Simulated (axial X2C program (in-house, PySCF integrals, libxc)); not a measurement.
# Run report: BhN⁻, relativistic diatomic calculation

BhN⁻, single determinant with Ω = 1/2. Level asked for: PBE0, two-component X2C with atomic mean-field Coulomb and Gaunt terms, Bh dyall-acv3z, N dyall-av3z (cores contracted) (axial X2C program (in-house, PySCF integrals, libxc)).

## What the run reported

| quantity | value |
| --- | --- |
| outcome | not converged in a step after the SCF shown |
| hardware | 1 thread of Arm Neoverse V1, 24 GiB of memory available, shared host |
| wall time | 9.6 s |

## Diagnosis

The SCF whose log is shown converged, but a later step did not. The run therefore gave no full result.

## Input file
```
{"zs": [107, 7], "q": -1, "bas": ["dyall-acv3z", "dyall-av3z"], "levels": ["PBE0", "HF", "PBE50"], "cc": true, "r0": 1.88, "thr": -1.0, "nmax": 90, "npts": 10, "nst": 2, "ntry": 6}
```

The line is the task of a batch: nuclear charges, charge, bases, the levels to run, a first guess of the distance and further settings. This report covers PBE0 with spin-orbit coupling. The log is that of the reference distance 1.722 Å, started from orbitals converged before.

The run was one of a batch that the task file lists, launched with:
```bash
python <driver script> task.json out
```

## Log
```
two-component X2C + atomic mean field  PBE0
basis functions 287  fitting functions 1283  grid points 5074
iter        total energy     max residual
   1     -41766.142350205     1.14e-05
   2     -41766.142350220     7.28e-06
   3     -41766.142350223     5.78e-06
   4     -41766.142350228     3.89e-06
   5     -41766.142350228     4.41e-06
converged
one-electron -56726.25044230  Coulomb 15445.27418274  exact exchange -162.28487789  xc functional -500.29789290  nuclear repulsion 230.17057548  atomic mean-field constant -52.75389536
```

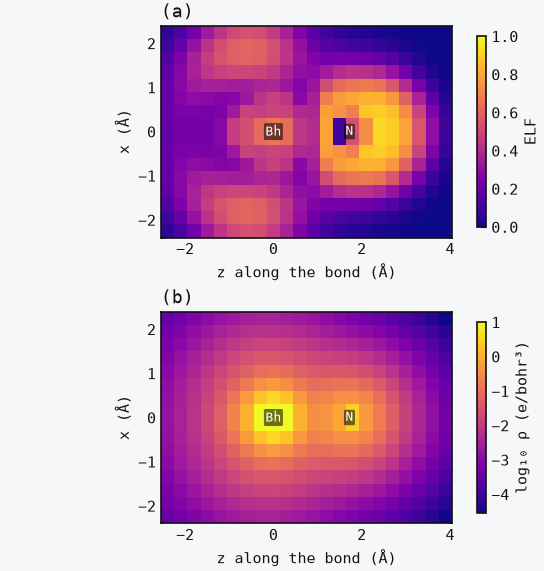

Fig. 1: (a) electron localisation function; (b) electron density on a logarithmic scale, in a plane that holds the axis, at 1.72 Å, on points 0.3 Å apart (one half computed, the other mirrored); the structure near the nuclei is finer than these points.

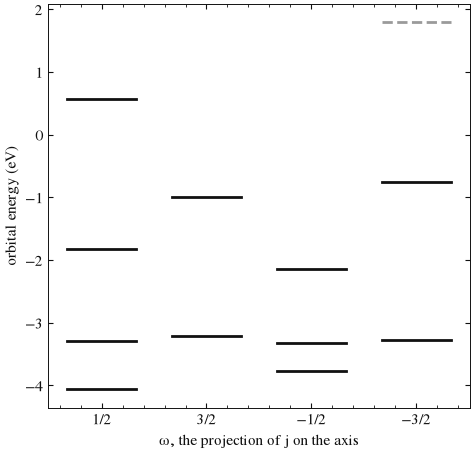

Fig. 2: Orbital energies near the frontier at 1.72 Å, filled (solid) and empty (dashed). The highest filled spinor (1/2; 52 % Bh p, 26 % Bh d) lies at 0.57 eV, the lowest empty one (−3/2; 99 % Bh p) at 1.80 eV. A filled level above zero is held only by the finite basis .
